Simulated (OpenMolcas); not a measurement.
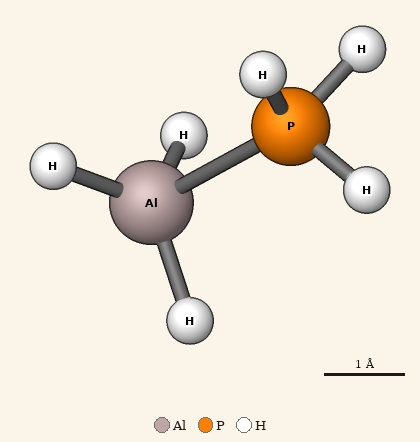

**Figure 1.** The structure (ball-and-stick view, seen at a tilt). Sticks mark near contacts. Bond lengths as drawn: Al–H 1.57 Å, Al–P 2.53 Å and H–P 1.38 Å.

**Energy and gradient calculation of AlPH₆ (part 1 of 3)**

The run: energy and gradient calculation of AlPH₆. Method and program: CASSCF/ANO-R1, sfX2C (OpenMolcas 26.06).

The geometry comes from this level: GFN2-xTB.

The input
```
* AlH6P CASSCF
&GATEWAY
XBAS
Al.ANO-R1
P.ANO-R1
H.ANO-R1
End of Basis
ZMAT
Al1
P2 1 2.530669
H3 1 1.567877 2 96.21374
H4 1 1.568672 3 119.07634 2 -100.14994
H5 1 1.568479 3 118.99522 4 -159.78494
H6 2 1.382481 1 121.56167 3 120.65112
H7 2 1.383131 6 94.35204 5 132.69828
H8 2 1.382027 6 94.62966 7 94.99267
End of ZMAT
FINITE
RX2C
&SEWARD
&RASSCF
FILEORB = $CurrDir/step2.RasOrb
SPIN = 1
NACTEL = 6 0 0
INACTIVE = 14
RAS2 = 6
CIROOT = 6 6 1
RLXROOT = 1
ORBLISTING = Nothing
ORBAPPEAR = Compact
&ALASKA
```

Launched with:
```bash
export MOLCAS_MEM=1860
pymolcas step14.inp > step14.log
```

Output
```
--- Start Module: gateway ---

                                              &GATEWAY

                       available to each process: 1.9 GB of memory, 1 thread

++    Symmetry information:
      ---------------------

                    Character Table for C1

                             E
                    a        1  x, y, xy, Rz, z, xz, Ry, yz, Rx, I
--

++    Basis set information:
      ----------------------

      Basis set label: AL.ANO-R...4S3P1D.

      Electronic valence basis set:
      ------------------
      Associated Effective Charge  13.000000 au
      Associated Actual Charge     13.000000 au
      Nuclear Model: Finite nucleus - Gaussian distribution
        Gaussian exponent, Xi/bohr**(-2):  4.43360E+08

      Shell  nPrim  nBasis  Cartesian Spherical Contaminant
         s      16       4        X
         p      11       3        X
         d       7       1                 X

      Basis set label: P.ANO-R...4S3P1D.

      Electronic valence basis set:
      ------------------
      Associated Effective Charge  15.000000 au
      Associated Actual Charge     15.000000 au
      Nuclear Model: Finite nucleus - Gaussian distribution
        Gaussian exponent, Xi/bohr**(-2):  4.11175E+08

      Shell  nPrim  nBasis  Cartesian Spherical Contaminant
         s      16       4        X
         p      11       3        X
         d       7       1                 X

      Basis set label: H.ANO-R...2S1P.

      Electronic valence basis set:
      ------------------
      Associated Effective Charge   1.000000 au
      Associated Actual Charge      1.000000 au
      Nuclear Model: Finite nucleus - Gaussian distribution
        Gaussian exponent, Xi/bohr**(-2):  2.12482E+09

      Shell  nPrim  nBasis  Cartesian Spherical Contaminant
         s       7       2        X
         p       4       1        X
--

++    Molecular structure info:
      -------------------------

                    ************************************************
                    **** Cartesian Coordinates / bohr, angstrom ****
                    ************************************************

     Center  Label                x              y              z                     x              y              z
        1      AL1              0.000000       0.000000       0.000000              0.000000       0.000000       0.000000
        2      P2               0.000000       0.000000       4.782271              0.000000       0.000000       2.530669
        3      H3               2.945451       0.000000      -0.320693              1.558666       0.000000      -0.169703
        4      H4              -1.481557      -2.550225      -0.297948             -0.784006      -1.349521      -0.157667
        5      H5              -1.477357       2.552590      -0.294909             -0.781784       1.350772      -0.156059
        6      H6              -1.134866       1.915052       6.149701             -0.600545       1.013402       3.254282
        7      H7               2.200299       0.026139       6.192814              1.164348       0.013832       3.277096
        8      H8              -1.107424      -1.925074       6.156473             -0.586024      -1.018705       3.257865

                    ***************************************
                    *    InterNuclear Distances / bohr    *
                    ***************************************

               1 AL1           2 P2            3 H3            4 H4            5 H5            6 H6
    1 AL1      0.000000
    2 P2       4.782271        0.000000
    3 H3       2.962858        5.892023        0.000000
    4 H4       2.964360        5.874290        5.109067        0.000000
    5 H5       2.963996        5.871632        5.106625        5.102818        0.000000
    6 H6       6.540197        2.612510        7.885583        7.850546        6.485118        0.000000
    7 H7       6.572134        2.613739        6.556044        7.894536        7.873923        3.833169
    8 H8       6.544804        2.611653        7.879428        6.495409        7.861721        3.840231

               7 H7            8 H8
    7 H7       0.000000
    8 H8       3.840519        0.000000

                    *******************************************
                    *    InterNuclear Distances / angstrom    *
                    *******************************************

               1 AL1           2 P2            3 H3            4 H4            5 H5            6 H6
    1 AL1      0.000000
    2 P2       2.530669        0.000000
    3 H3       1.567877        3.117924        0.000000
    4 H4       1.568672        3.108541        2.703602        0.000000
    5 H5       1.568479        3.107134        2.702309        2.700295        0.000000
    6 H6       3.460923        1.382481        4.172871        4.154330        3.431777        0.000000
    7 H7       3.477823        1.383131        3.469309        4.177609        4.166701        2.028426
    8 H8       3.463361        1.382027        4.169614        3.437222        4.160244        2.032162

               7 H7            8 H8
    7 H7       0.000000
    8 H8       2.032315        0.000000

                    **************************************
                    *    Valence Bond Angles / degree    *
                    **************************************
                          Atom centers                 Phi
                      3 H3       1 AL1      4 H4       119.08
                      3 H3       1 AL1      5 H5       119.00
                      4 H4       1 AL1      5 H5       118.80
                      6 H6       2 P2       7 H7        94.35
                      6 H6       2 P2       8 H8        94.63
                      7 H7       2 P2       8 H8        94.61
--

            Nuclear Potential Energy             87.35654613 au

--- Stop Module: gateway /rc=_RC_ALL_IS_WELL_ ---

--- Start Module: seward ---

                                              &SEWARD

                       available to each process: 1.9 GB of memory, 1 thread

               SEWARD will generate:
                  Multipole Moment integrals up to order  2
                  Kinetic Energy integrals
                  Nuclear Attraction integrals (finite nuclei - Gaussian type)
                  One-Electron Hamiltonian integrals
                  Velocity integrals
                  Relativistic X2C integrals
                  Orbital angular momentum around ( -0.0009   0.0003   2.5913 )
                  Velocity quadrupole around ( -0.0009   0.0003   2.5913 )
                  Two-Electron Repulsion integrals

                   Integrals are discarded if absolute value <: 1.00E-14
                   Integral cutoff threshold is set to       <: 1.00E-16

            Nuclear Potential Energy             87.35654613 au

      Basis set specifications :
      Symmetry species         a
      Basis functions           66

--- Stop Module: seward /rc=_RC_ALL_IS_WELL_ ---
--- Module seward spent 3 seconds ---

--- Start Module: rasscf ---

                                              &RASSCF

                       available to each process: 1.9 GB of memory, 1 thread

      Header of the ONEINT file:
      --------------------------

      OrdInt status: non-squared

      Cartesian coordinates in angstrom:
      -----------------------------------------------------
      No.  Label        X            Y            Z
      -----------------------------------------------------
       1   AL1        0.00000000   0.00000000   0.00000000
       2   P2         0.00000000   0.00000000   2.53066900
       3   H3         1.55866578   0.00000000  -0.16970349
       4   H4        -0.78400619  -1.34952109  -0.15766731
       5   H5        -0.78178371   1.35077242  -0.15605923
       6   H6        -0.60054535   1.01340204   3.25428167
       7   H7         1.16434827   0.01383204   3.27709592
       8   H8        -0.58602371  -1.01870540   3.25786509
      -----------------------------------------------------
      Nuclear repulsion energy =   87.35654613

++    Wave function specifications:
      -----------------------------

      Number of closed shell electrons          28
      Number of electrons in active shells       6
      Max number of holes in RAS1 space          0
      Max nr of electrons in RAS3 space          0
      Number of inactive orbitals               14
      Number of active orbitals                  6
      Number of secondary orbitals              46
      Spin quantum number                      0.0
      State symmetry                             1
--

++    Orbital specifications:
      -----------------------

      Symmetry species                           1
                                                 a
      Frozen orbitals                            0
      Inactive orbitals                         14
      Active orbitals                            6
      RAS1 orbitals                              0
      RAS2 orbitals                              6
      RAS3 orbitals                              0
      Secondary orbitals                        46
      Deleted orbitals                           0
      Number of basis functions                 66
--

++    CI expansion specifications:
      ----------------------------

      Number of CSFs                           175
      Number of spin combinations              210
      Number of determinants                   400
      Number of root(s) required                 6
      Root chosen for geometry opt.              1
      CI roots used                              1     2     3     4     5     6
      weights                                0.167 0.167 0.167 0.167 0.167 0.167
      highest root included in the CI            6
      max. size of the explicit Hamiltonian    175
--

++    Optimization specifications:
      ----------------------------

      RASSCF algorithm: Conventional
      Maximum number of macro iterations       200
      Maximum number of SX iterations          100
      Threshold for RASSCF energy            1.000E-08
      Threshold for max MO rotation          1.000E-01
      Threshold for max BLB element          1.000E-04
      Level shift parameter                  5.000E-01
      Make Quasi-Newton update
--

      The MO-coefficients are taken from the file:
      step2.RasOrb
      Title: RASSCF average (pseudo-natural) orbitals

      Total molecular charge    0.00

      ************************************************************************************************************************
      *                                            Wave function control section                                             *
      ************************************************************************************************************************

                                         RASSCF iterations: Energy and convergence statistics
                                         ----------------------------------------------------

          iter iter root      energy       change     param      element    value   shift minimum  type update hh:mm:ss
 Nr of preliminary CI iterations:   1
        1   1    3    0  -587.11161117    0.00E+00   1.95E-05   18  22 1 -4.51E-06   0.33   0.00    SX    NO    0:00:00
        2   1    3    0  -587.11161117   -5.00E-10   1.63E-05   18  22 1 -4.14E-06   0.33   0.00    SX    NO    0:00:00
        3   1    3    0  -587.11161117   -2.67E-10   1.50E-05   18  22 1 -3.80E-06   0.33   0.00    SX    NO    0:00:00
        4   1    3    0  -587.11161117   -1.80E-10   1.37E-05   18  22 1 -3.49E-06   0.33   0.00    SX    NO    0:00:00
      Convergence after  4 iterations
        5   1    3    0  -587.11161117   -1.33E-10   1.37E-05   18  22 1 -3.21E-06   0.33   0.00    SX    NO    0:00:00

      ************************************************************************************************************************
                                                      Wave function printout:
                       occupation of active orbitals, and spin coupling of open shells (u,d: Spin up or down)
      ************************************************************************************************************************

      Note: transformation to natural orbitals
      has been made, which may change the order of the CSFs.

      printout of CI-coefficients larger than  0.05 for root  1
      energy=    -587.362225
      conf/sym  111111     Coeff  Weight
             1  222000  -0.99096 0.98200
            34  202002   0.10444 0.01091

      printout of CI-coefficients larger than  0.05 for root  2
      energy=    -587.081182
      conf/sym  111111     Coeff  Weight
             5  2u2d00   0.52687 0.27760
             6  2u20d0  -0.81792 0.66899
             9  u220d0   0.06109 0.00373
            32  202u0d  -0.09986 0.00997
            33  2020ud   0.15504 0.02404
            39  ud20ud   0.06217 0.00387

      printout of CI-coefficients larger than  0.05 for root  3
      energy=    -587.069326
      conf/sym  111111     Coeff  Weight
             2  22ud00   0.50877 0.25885
             3  22u0d0  -0.84686 0.71717
            49  2uu0dd  -0.06355 0.00404
            78  20ud02  -0.05253 0.00276
            79  20u0d2   0.08782 0.00771

      printout of CI-coefficients larger than  0.05 for root  4
      energy=    -587.065890
      conf/sym  111111     Coeff  Weight
             5  2u2d00  -0.81801 0.66913
             6  2u20d0  -0.53294 0.28402
            32  202u0d   0.15219 0.02316
            33  2020ud   0.09935 0.00987
            38  ud2u0d   0.05237 0.00274

      printout of CI-coefficients larger than  0.05 for root  5
      energy=    -587.057891
      conf/sym  111111     Coeff  Weight
             2  22ud00  -0.84436 0.71294
             3  22u0d0  -0.50967 0.25976
            20  2udu0d  -0.05247 0.00275
            48  2uud0d  -0.05541 0.00307
            50  u2udd0   0.05102 0.00260
            78  20ud02   0.08725 0.00761
            79  20u0d2   0.05302 0.00281

      printout of CI-coefficients larger than  0.05 for root  6
      energy=    -587.033153
      conf/sym  111111     Coeff  Weight
             5  2u2d00  -0.05847 0.00342
             8  u22d00  -0.98478 0.96978
            32  202u0d   0.06898 0.00476
            42  022ud0  -0.06298 0.00397
            54  uu2d0d   0.05668 0.00321
           110  u02d02  -0.10293 0.01059

      Natural orbitals and occupation numbers for root  1
      sym 1:   1.998210   1.975162   1.999744   0.000065   0.002184   0.024635
```

Run time: the OpenMolcas run behind this (8 atoms in its input) took 18 s on one thread of Intel Xeon 6975P-C (Granite Rapids). The host was shared with other jobs.
